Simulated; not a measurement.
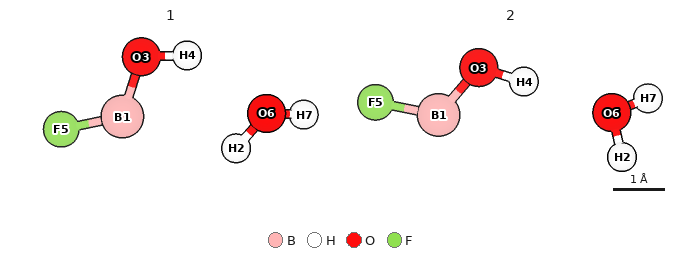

Two geometries of BH3O2F (multiplicity 2), drawn at one scale. One is the start of a relaxation, the other its converged end. A ball-and-stick model, seen at a tilt.

Method: UHF/def2-SVP. Set-up: collinear spin; force threshold 0.03 eV/Å; at most 50 steps.

Which of the two is the end point?

Structure 2 is the relaxed one. The run was meant to prepare an end point of a later path (reaction) calculation, from a guessed geometry; whether the relaxed structure still is that end point isn't judged here. The energy falls by 4.19 kcal/mol in 9 accepted moves (10 points after the start). The largest force component goes from 0.92 to 0.012 eV/Å. The line search rejected the trial step at point 7 of the run, counted from 0. The forces were under the threshold at step 8 (counted from 0), but the run went on from there. The largest move after the best rigid fit is that of H2, 1.06 Å. Largest moves by element: H 1.06 Å, F 0.74 Å, B 0.49 Å, O 0.24 Å. Among the contacts that change: H2–O6 0.971 → 0.946 Å, B1–F5 1.308 → 1.313 Å. Among the angles between lasting bonds that change: B1–O3–H4 113.3° → 115.4°.

Limits of the set-up: Hartree-Fock leaves out electron correlation.

Run time: the run behind this (7 atoms in its input) took 12 s of wall time on one thread of Arm Neoverse V2, with a peak memory of 0.13 GiB. Launch command: `dft run input.yaml --threads 1 --pin off --max-ram 2048MiB --backend cpu --events-out ev --progress --plain --runs-dir out`. The host was shared with other jobs. The program was a development build.
